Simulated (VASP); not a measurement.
# CdS (Hawleyite): gap against volume and shear, part 2 of 4

Aim: follow the gap and pressure of CdS (Hawleyite) through compression, expansion and shear. All runs use LDA. The start is a cell from a database of measured crystal structures.

VASP 6.6.1; LDA; plane waves and PAW (Cd, S).

Still holding for the runs below: Spin-orbit coupling is off here; it would split degenerate levels.

So far, least gap on mesh and path (eV): step 3 (bands, cell as listed) 0.890.

## 4. Bands, volume times 1.04

The cell is expanded evenly, with fractional positions held.

INCAR

```
SYSTEM = CdS
PREC = Accurate
ENCUT = 400
EDIFF = 1E-06
NELM = 100
ISMEAR = -1
SIGMA = 0.05
LREAL = .FALSE.
ALGO = Normal
GGA = CA
NBANDS = 21
LORBIT = 11
LWAVE = .FALSE.
LCHARG = .FALSE.
KPAR = 2
```

POSCAR

```
CdS
1.0
    0.0000000000      2.9548794012      2.9548794012
    2.9548794012      0.0000000000      2.9548794012
    2.9548794012      2.9548794012      0.0000000000
Cd S
1 1
Direct
    0.0000000000      0.0000000000      0.0000000000
    0.2500000000      0.2500000000      0.2500000000
```

KPOINTS

```
Automatic mesh
0
Gamma
7 7 7
0 0 0
```

KPOINTS_OPT

```
Line mode
16
Line-mode
Reciprocal
  0.00000000   0.00000000   0.00000000 GAMMA
  0.50000000   0.00000000   0.50000000 X

  0.50000000   0.00000000   0.50000000 X
  0.50000000   0.25000000   0.75000000 W

  0.50000000   0.25000000   0.75000000 W
  0.37500000   0.37500000   0.75000000 K

  0.37500000   0.37500000   0.75000000 K
  0.00000000   0.00000000   0.00000000 GAMMA

  0.00000000   0.00000000   0.00000000 GAMMA
  0.50000000   0.50000000   0.50000000 L

  0.50000000   0.50000000   0.50000000 L
  0.62500000   0.25000000   0.62500000 U

  0.62500000   0.25000000   0.62500000 U
  0.50000000   0.25000000   0.75000000 W

  0.50000000   0.25000000   0.75000000 W
  0.50000000   0.50000000   0.50000000 L

  0.50000000   0.50000000   0.50000000 L
  0.37500000   0.37500000   0.75000000 K

  0.62500000   0.25000000   0.62500000 U
  0.50000000   0.00000000   0.50000000 X
```

Potentials, in the order of the species: Cd and S (LDA family, release 64).

Run with:

```
$ mpirun -np 2 vasp_std
```

What it wrote:

```text
[... set-up lines as in an earlier step ...]
 entering main loop
       N       E                     dE             d eps       ncg     rms          rms(c)
DAV:   1     0.959031307117E+02    0.95903E+02   -0.74485E+03   888   0.627E+02
DAV:   2    -0.371285377914E+01   -0.99616E+02   -0.93108E+02   955   0.192E+02
DAV:   3    -0.785342399405E+01   -0.41406E+01   -0.41156E+01  1001   0.398E+01
DAV:   4    -0.787708611811E+01   -0.23662E-01   -0.23658E-01   986   0.297E+00
DAV:   5    -0.787730731168E+01   -0.22119E-03   -0.22119E-03   993   0.268E-01    0.744E+00
DAV:   6    -0.738875747076E+01    0.48855E+00   -0.47873E-01  1105   0.857E+00    0.606E+00
DAV:   7    -0.736354352299E+01    0.25214E-01   -0.12599E-01   995   0.201E+00    0.288E+00
DAV:   8    -0.735750406072E+01    0.60395E-02   -0.12558E-02   925   0.105E+00    0.208E-01
DAV:   9    -0.735710216979E+01    0.40189E-03   -0.10899E-03  1064   0.414E-01    0.782E-02
DAV:  10    -0.735710606213E+01   -0.38923E-05   -0.11479E-04   973   0.101E-01    0.586E-02
DAV:  11    -0.735711326732E+01   -0.72052E-05   -0.31612E-05   960   0.301E-02    0.168E-02
DAV:  12    -0.735711142858E+01    0.18387E-05   -0.29904E-06   984   0.148E-02    0.570E-03
DAV:  13    -0.735711149574E+01   -0.67160E-07   -0.67169E-07   598   0.442E-03
   1 F= -.73571115E+01 E0= -.73571097E+01  d E =-.352345E-05
 Start KPOINTS_OPT (optional k-point list driver)
k-point batch [1-20\160]
       N       E                     dE             ncg
DAV:   1     0.247325077433E+03   -0.61931E+04      896
DAV:   2    -0.175670274993E+04   -0.20040E+04      965
DAV:   3    -0.183908235188E+04   -0.82380E+02     1018
DAV:   4    -0.183951138915E+04   -0.42904E+00      948
DAV:   5    -0.183951513066E+04   -0.37415E-02     1035
DAV:   6    -0.183951517820E+04   -0.47542E-04      983
DAV:   7    -0.183951517890E+04   -0.70076E-06      939
[...]
k-point batch [141-160\160]
       N       E                     dE             ncg
DAV:   1     0.124600674085E+03   -0.10906E+05      896
DAV:   2    -0.184371335096E+04   -0.19683E+04      981
DAV:   3    -0.192159171552E+04   -0.77878E+02     1000
DAV:   4    -0.192198945528E+04   -0.39774E+00      965
DAV:   5    -0.192199303302E+04   -0.35777E-02     1026
DAV:   6    -0.192199308053E+04   -0.47512E-04      992
DAV:   7    -0.192199308126E+04   -0.73062E-06      971
```

Wall time 22 s (2 MPI ranks of AMD EPYC 9R45, shared host); peak memory 0.26 GiB; 42 s of CPU time.

Parts of OUTCAR (step 4):

```text
  LATTYP: Found a face centered cubic cell.
 ALAT       =     5.9097588024

The static configuration has the point symmetry T_d .

 Found     20 irreducible k-points:

   ENCUT  =  400.0 eV  29.40 Ry    5.42 a.u.   6.81  6.81  6.81*2*pi/ulx,y,z

   NELECT =      18.0000    total number of electrons

 E-fermi :   1.2311

 k-point     1 :       0.0000    0.0000    0.0000
  band No.  band energies     occupation
    ...
      5      -6.4090      2.00000
      6      -6.4090      2.00000
      7       0.7947      1.99968
      8       0.7947      1.99968
      9       0.7947      1.99968
     10       1.5987      0.00128
     11       7.1574      0.00000
     12       7.1574      0.00000
     13       7.1574      0.00000
     14      11.6548      0.00000
    ...

 k-point     2 :       0.1429    0.0000    0.0000
  band No.  band energies     occupation
    ...
      5      -6.4096      2.00000
      6      -6.4096      2.00000
      7      -0.4767      2.00000
      8       0.6461      1.99998
      9       0.6461      1.99998
     10       2.6355      0.00000
     11       6.8241      0.00000
     12       7.3977      0.00000
     13       7.3977      0.00000
     14      11.4375      0.00000
    ...

  Total       -1.4416934     -1.4416934     -1.4416934      0.0000000     -0.0000000     -0.0000000
  in kB      -44.7645506    -44.7645506    -44.7645506      0.0000000     -0.0000000     -0.0000000
  external PRESSURE =     -44.7645506 kB  Pullay stress =       0.0000000 kB

  energy-cutoff  :      400.00
  volume of cell :       51.60
      direct lattice vectors                 reciprocal lattice vectors
     0.000000000  2.954879401  2.954879401    -0.169211644  0.169211644  0.169211644
     2.954879401  0.000000000  2.954879401     0.169211644 -0.169211644  0.169211644
     2.954879401  2.954879401  0.000000000     0.169211644  0.169211644 -0.169211644

 POSITION                                       TOTAL-FORCE (eV/Angst)
 -----------------------------------------------------------------------------------
      0.00000      0.00000      0.00000         0.000000      0.000000      0.000000
      1.47744      1.47744      1.47744        -0.000000     -0.000000     -0.000000
 -----------------------------------------------------------------------------------
    total drift:                                0.000000      0.000000      0.000000

  FREE ENERGIE OF THE ION-ELECTRON SYSTEM (eV)
  ---------------------------------------------------
  free  energy   TOTEN  =        -7.3571114957 eV

  energy  without entropy=       -7.3571079723  energy(sigma->0) =       -7.35710973

 total charge
# of ion       s       p       d       tot
------------------------------------------
    1        0.435   0.311   9.548  10.293
    2        1.326   2.355   0.000   3.681
--------------------------------------------------
tot          1.760   2.666   9.548  13.974

[... 4 parts as in an earlier step ...]

[... 6 further parts left out ...]
```

Numbers from this step:

```
free energy (TOTEN)               : -7.357 eV
Fermi energy                      : 1.231 eV
pressure                          : -4.476 GPa
least gap on mesh and path        : 0.804 eV
least direct gap on mesh and path : 0.804 eV
```

Electronic bands along the path, in eV, zero at the valence-band top; v1 is the highest filled band, c1 the lowest empty one:

| point | v4 | v3 | v2 | v1 | c1 | c2 | c3 | c4 |
| --- | --- | --- | --- | --- | --- | --- | --- | --- |
| Γ | -7.20 | 0.00 | 0.00 | 0.00 | 0.80 | 6.36 | 6.36 | 6.36 |
| X | -6.79 | -3.89 | -1.79 | -1.79 | 3.37 | 4.11 | 8.79 | 10.31 |
| W | -6.62 | -3.82 | -2.17 | -2.11 | 5.12 | 5.24 | 6.93 | 7.82 |
| K | -6.67 | -3.85 | -2.44 | -1.46 | 4.02 | 5.19 | 8.16 | 8.80 |
| Γ | -7.20 | 0.00 | 0.00 | 0.00 | 0.80 | 6.36 | 6.36 | 6.36 |
| L | -6.85 | -4.29 | -0.71 | -0.71 | 2.72 | 6.83 | 6.83 | 7.10 |
| U | -6.67 | -3.85 | -2.44 | -1.46 | 4.02 | 5.19 | 8.16 | 8.80 |
| W | -6.62 | -3.82 | -2.17 | -2.11 | 5.12 | 5.24 | 6.93 | 7.82 |
| L | -6.85 | -4.29 | -0.71 | -0.71 | 2.72 | 6.83 | 6.83 | 7.10 |
| K | -6.67 | -3.85 | -2.44 | -1.46 | 4.02 | 5.19 | 8.16 | 8.80 |
| jump to U | -6.67 | -3.85 | -2.44 | -1.46 | 4.02 | 5.19 | 8.16 | 8.80 |
| X | -6.79 | -3.89 | -1.79 | -1.79 | 3.37 | 4.11 | 8.79 | 10.31 |

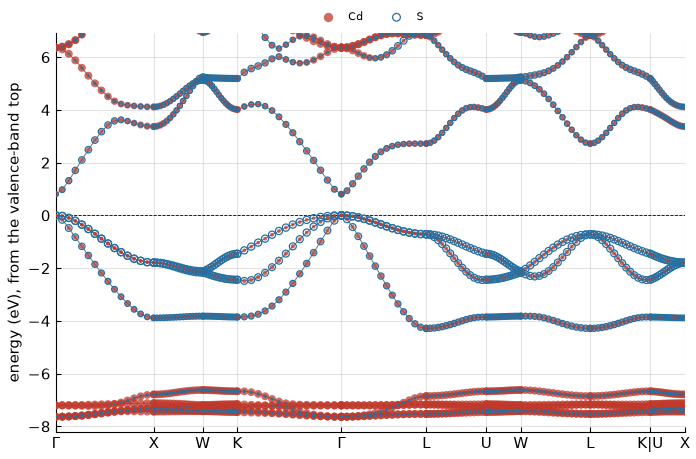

Electronic bands along the path; dots are coloured as in the legend, and their area grows with the weight.

The gap is 0.80 eV, direct at Γ. That is -0.09 eV from the cell as listed. The pressure is -4.48 GPa.

## 5. Bands, volume times 1.08

The cell is expanded evenly, with fractional positions held.

INCAR is that of step 4.

POSCAR

```
CdS
1.0
    0.0000000000      2.9922869091      2.9922869091
    2.9922869091      0.0000000000      2.9922869091
    2.9922869091      2.9922869091      0.0000000000
Cd S
1 1
Direct
    0.0000000000      0.0000000000      0.0000000000
    0.2500000000      0.2500000000      0.2500000000
```

KPOINTS is that of step 4.

KPOINTS_OPT is that of step 4.

Run with:

```
$ mpirun -np 2 vasp_std
```

What it wrote:

```text
[... set-up lines as in an earlier step ...]
 entering main loop
       N       E                     dE             d eps       ncg     rms          rms(c)
DAV:   1     0.955437589011E+02    0.95544E+02   -0.76199E+03   896   0.635E+02
DAV:   2    -0.372635435901E+01   -0.99270E+02   -0.92969E+02   948   0.191E+02
DAV:   3    -0.779991187568E+01   -0.40736E+01   -0.40498E+01  1030   0.398E+01
DAV:   4    -0.782235684568E+01   -0.22445E-01   -0.22442E-01   940   0.292E+00
DAV:   5    -0.782257772857E+01   -0.22088E-03   -0.22088E-03  1031   0.266E-01    0.687E+00
DAV:   6    -0.732766113538E+01    0.49492E+00   -0.49682E-01  1117   0.835E+00    0.568E+00
DAV:   7    -0.730315530818E+01    0.24506E-01   -0.11842E-01  1010   0.195E+00    0.275E+00
DAV:   8    -0.729658752159E+01    0.65678E-02   -0.11649E-02   930   0.977E-01    0.185E-01
DAV:   9    -0.729619644029E+01    0.39108E-03   -0.93212E-04  1059   0.369E-01    0.845E-02
DAV:  10    -0.729620714879E+01   -0.10708E-04   -0.11106E-04   965   0.931E-02    0.566E-02
DAV:  11    -0.729621256053E+01   -0.54117E-05   -0.25260E-05   960   0.279E-02    0.124E-02
DAV:  12    -0.729621147111E+01    0.10894E-05   -0.21464E-06   971   0.898E-03    0.445E-03
DAV:  13    -0.729621154308E+01   -0.71973E-07   -0.43973E-07   538   0.424E-03
   1 F= -.72962115E+01 E0= -.72962077E+01  d E =-.768263E-05
 Start KPOINTS_OPT (optional k-point list driver)
k-point batch [1-20\160]
       N       E                     dE             ncg
DAV:   1     0.183715317359E+03   -0.63416E+04      872
DAV:   2    -0.182951730275E+04   -0.20132E+04      958
DAV:   3    -0.191485113154E+04   -0.85334E+02     1023
DAV:   4    -0.191529978653E+04   -0.44865E+00      950
DAV:   5    -0.191530384231E+04   -0.40558E-02     1039
DAV:   6    -0.191530389659E+04   -0.54278E-04      971
DAV:   7    -0.191530389743E+04   -0.84555E-06      971
[...]
k-point batch [141-160\160]
       N       E                     dE             ncg
DAV:   1     0.983862318697E+02   -0.10752E+05      888
DAV:   2    -0.191433224220E+04   -0.20127E+04      960
DAV:   3    -0.199344735843E+04   -0.79115E+02     1023
DAV:   4    -0.199385734973E+04   -0.40999E+00      950
DAV:   5    -0.199386115447E+04   -0.38047E-02     1018
DAV:   6    -0.199386120841E+04   -0.53941E-04      974
DAV:   7    -0.199386120931E+04   -0.89802E-06     1055
```

The job ended after 23 s (2 MPI ranks; peak memory 0.28 GiB; 44 s of CPU time).

Parts of OUTCAR (step 5):

```text
   ENCUT  =  400.0 eV  29.40 Ry    5.42 a.u.   6.90  6.90  6.90*2*pi/ulx,y,z

   NELECT =      18.0000    total number of electrons

 E-fermi :   0.8864

 k-point     1 :       0.0000    0.0000    0.0000
  band No.  band energies     occupation
    ...
      5      -6.6426      2.00000
      6      -6.6426      2.00000
      7       0.4903      1.99927
      8       0.4903      1.99927
      9       0.4903      1.99927
     10       1.2105      0.00305
     11       6.8486      0.00000
     12       6.8486      0.00000
     13       6.8486      0.00000
     14      11.1417      0.00000
    ...

  Total       -2.0471718     -2.0471718     -2.0471718      0.0000000      0.0000000      0.0000000
  in kB      -61.2103952    -61.2103952    -61.2103952      0.0000000      0.0000000      0.0000000
  external PRESSURE =     -61.2103952 kB  Pullay stress =       0.0000000 kB

 POSITION                                       TOTAL-FORCE (eV/Angst)
 -----------------------------------------------------------------------------------
      0.00000      0.00000      0.00000         0.000000      0.000000     -0.000000
      1.49614      1.49614      1.49614        -0.000000     -0.000000      0.000000
 -----------------------------------------------------------------------------------
    total drift:                                0.000000      0.000000      0.000001

  FREE ENERGIE OF THE ION-ELECTRON SYSTEM (eV)
  ---------------------------------------------------
  free  energy   TOTEN  =        -7.2962115431 eV

  energy  without entropy=       -7.2962038604  energy(sigma->0) =       -7.29620770

[... 4 parts as in an earlier step ...]

[... 12 further parts left out ...]
```

Numbers from this step:

- free energy (TOTEN): -7.296 eV
- Fermi energy: 0.8864 eV
- pressure: -6.121 GPa
- least gap on mesh and path: 0.7202 eV
- least direct gap on mesh and path: 0.7202 eV

The electronic bands at the labelled points (eV, zero at the valence-band top; v1 is the highest filled band, c1 the lowest empty one):

| point | v4 | v3 | v2 | v1 | c1 | c2 | c3 | c4 |
| --- | --- | --- | --- | --- | --- | --- | --- | --- |
| Γ | -7.13 | 0.00 | 0.00 | 0.00 | 0.72 | 6.36 | 6.36 | 6.36 |
| X | -6.75 | -3.73 | -1.67 | -1.67 | 3.42 | 4.05 | 8.64 | 10.08 |
| W | -6.61 | -3.65 | -2.01 | -1.99 | 4.95 | 5.24 | 6.84 | 7.82 |
| K | -6.65 | -3.69 | -2.28 | -1.36 | 4.00 | 5.10 | 8.06 | 8.70 |
| Γ | -7.13 | 0.00 | 0.00 | 0.00 | 0.72 | 6.36 | 6.36 | 6.36 |
| L | -6.81 | -4.07 | -0.66 | -0.66 | 2.66 | 6.82 | 6.82 | 6.98 |
| U | -6.65 | -3.69 | -2.28 | -1.36 | 4.00 | 5.10 | 8.06 | 8.70 |
| W | -6.61 | -3.65 | -2.01 | -1.99 | 4.95 | 5.24 | 6.84 | 7.82 |
| L | -6.81 | -4.07 | -0.66 | -0.66 | 2.66 | 6.82 | 6.82 | 6.98 |
| K | -6.65 | -3.69 | -2.28 | -1.36 | 4.00 | 5.10 | 8.06 | 8.70 |
| jump to U | -6.65 | -3.69 | -2.28 | -1.36 | 4.00 | 5.10 | 8.06 | 8.70 |
| X | -6.75 | -3.73 | -1.67 | -1.67 | 3.42 | 4.05 | 8.64 | 10.08 |

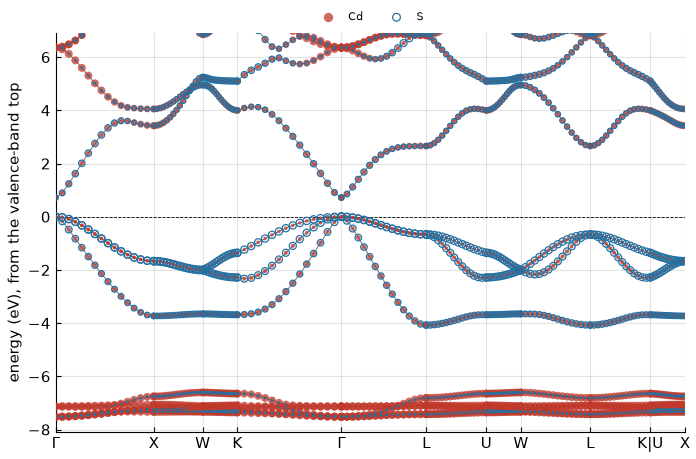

Electronic bands along the path; dots are coloured as in the legend, and their area grows with the weight.

The gap is 0.72 eV, direct at Γ. That is -0.17 eV from the cell as listed. The pressure is -6.12 GPa.

(Continued in part 3 of 4.)

[Lines on the potential files, build, host, timing and source positions are cut from VASP's logs without a mark.]

[Logs are printed without paths, hosts, clocks, repeated set-up lines and the standing remarks that a program may print on its own settings, such as how far it seeks lower states.]

[Hosts, paths, dates, database ids (printed as entryN), source tags and the programs' standing remarks are cut or masked in the printed files.]

[A measured line is paired with the nearest computed mode of its activity, which favours agreement.]

[In band tables of VASP the shares of atoms and orbitals are scaled to a sum of 1 inside the atoms' spheres.]
